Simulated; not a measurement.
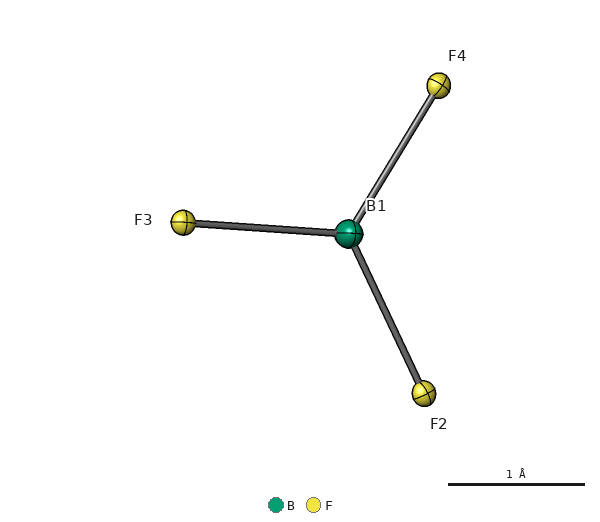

Displacement ellipsoids at the 50 % level, enlarged 2 times, from the internal vibrations of the free molecule (harmonic, no overall translation or rotation; no half-axis is drawn under 0.075 Å). Vibrations computed with RKS PBE0-D4/def2-TZVP. Temperature: 298 K.

### Which atom has the largest mean-square displacement?

B1, with U_eq = 0.0014 Å².

List U_eq and the three principal root-mean-square amplitudes for each kind of atom.

| atom | U_eq (Å²) | rms amplitudes (Å) |
| --- | --- | --- |
| B1 | 0.0014 | 0.034, 0.034, 0.045 |
| F2, F3, F4 | 0.00063 | 0.009, 0.030, 0.031 |

Run time: the PBE0-D4/def2-TZVP vibrational analysis behind this (4 atoms in its input) needed 3.8 s on 4 threads of AMD EPYC 7R13. The host was shared with other jobs. The program was a development build.
